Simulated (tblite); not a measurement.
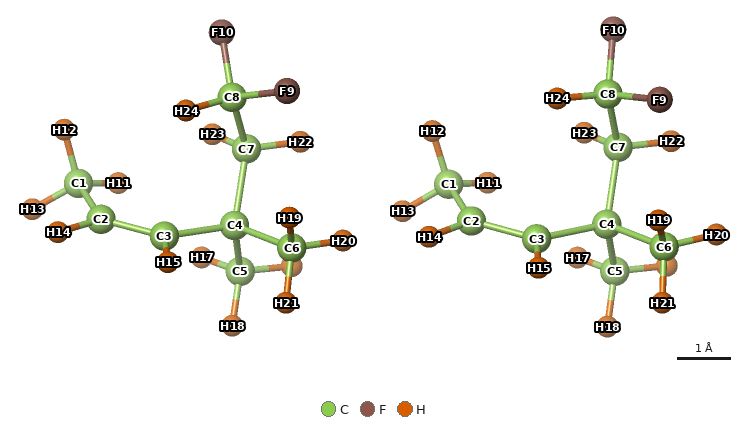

Two geometries of C₈H₁₄F₂, drawn at one scale. One is the start of a relaxation, the other its converged end. Style: ball-and-stick. Shown at a tilt.

The calculation used GFN2-xTB geometry optimisation, gas phase in tblite. 

Which one is relaxed?

The left one is the relaxed one. The largest move after the best rigid fit is that of an F atom, 0.36 Å. By element the largest moves are F 0.36 Å, H 0.26 Å, C 0.08 Å. Some distances before and after: C–C 1.361 → 1.326 Å, C–H 1.106 → 1.089 Å, C–C 1.551 → 1.534 Å, C–C 1.477 → 1.494 Å. Among the angles between lasting bonds that change: C–C–H 116.0° → 113.3°, H–C–H 105.4° → 108.1°, C–C–C 114.3° → 112.0°. The energy falls by 0.138 eV in 56 geometry steps. Cost: 0.83 s on 1 thread of Arm Neoverse N1 (shared host).
